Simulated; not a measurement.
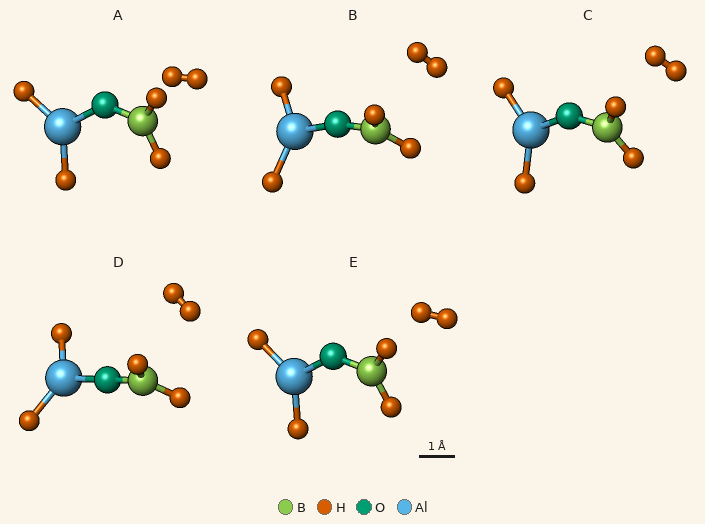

5 geometries from one relaxation of AlBH6O, in shuffled order. The picture is a ball-and-stick view, seen at a tilt.

The run was meant to prepare an end point of a later path (reaction) calculation, from a guessed geometry; whether the relaxed structure still is that end point isn't judged here.

The calculation used RKS PBE0-D4/def2-SVP. Settings: no spin polarisation; force threshold 0.03 eV/Å; at most 50 steps.

Question: Put them in the order of the run, from the start to the converged end.

Answer: A, E, C, B, D. They are steps 0, 3, 7, 11, 24, at +0.302 eV, +0.117 eV, +0.092 eV, +0.035 eV relative to the last. The largest move after the best rigid fit is that of an H atom, 1.16 Å. By element the largest moves are H 1.16 Å, O 0.81 Å, B 0.46 Å, Al 0.13 Å. Some distances before and after: B–O 1.378 → 1.335 Å, H–H 0.719 → 0.760 Å, Al–O 1.725 → 1.707 Å. Bond angles that change, for instance: B–O–Al 138.6° → 177.8°. The energy falls by 0.302 eV in 22 accepted moves (24 points after the start). The largest force component goes from 1.6 to 0.025 eV/Å. The line search rejected the trial steps at points 12, 18 of the run, counted from 0. The forces were under the threshold at step 17 (counted from 0), but the run went on from there. Cost: 27 s on 2 threads of Arm Neoverse V2, with other jobs on the host, peak memory 0.16 GiB.
